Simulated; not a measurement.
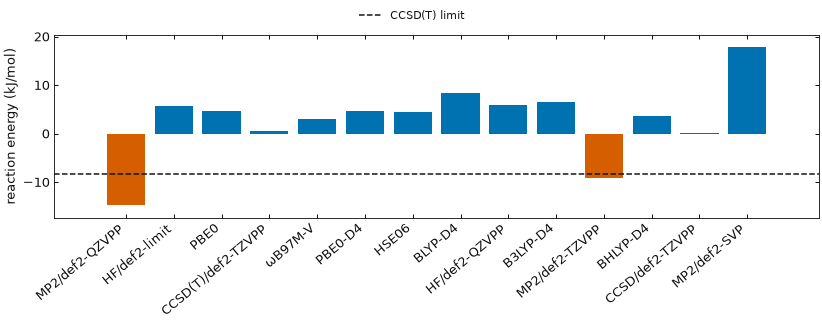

Electronic reaction energy of C₂H₅IO (COCI) + HI (I) → CH₂I₂ (ICI) + CH₄O (CO) (SMILES in brackets) at several levels (functionals in def2-TZVPP unless a basis is named), isolated molecules at PBE0-D4 triple-zeta geometries, minima by their frequencies, no zero-point or thermal terms. The line is frozen-core CCSD(T) at the basis limit (MP2 extrapolated from triple and quadruple zeta, plus CCSD(T) less MP2 in a smaller set). No dispersion term is added to PBE0 and HSE06. The distance of MP2/def2-QZVPP, CCSD(T)/def2-TZVPP, MP2/def2-TZVPP, CCSD/def2-TZVPP and MP2/def2-SVP to the limit includes basis error. Core potentials past Kr. The limit lies 8.9 kJ/mol from CCSD(T)/def2-TZVPP, so the line itself is uncertain by a part of that.

What range do the values span, the line included?

From −14.7 kJ/mol (MP2/def2-QZVPP) to 17.8 kJ/mol (MP2/def2-SVP).

What do zero-point energy and temperature add?

Zero-point change 7.0 kJ/mol; at 298.15 K and 1 bar the CCSD(T) limit plus thermal terms gives an enthalpy of reaction of −1.9 and a free energy of −8.0 kJ/mol (harmonic PBE0-D4 modes, ideal gas).

Caveats: outer-core shells are correlated without core-valence functions, which makes the correlated values less sure; spin-orbit coupling is left out, and with I it can shift these values; one conformer of each flexible molecule.
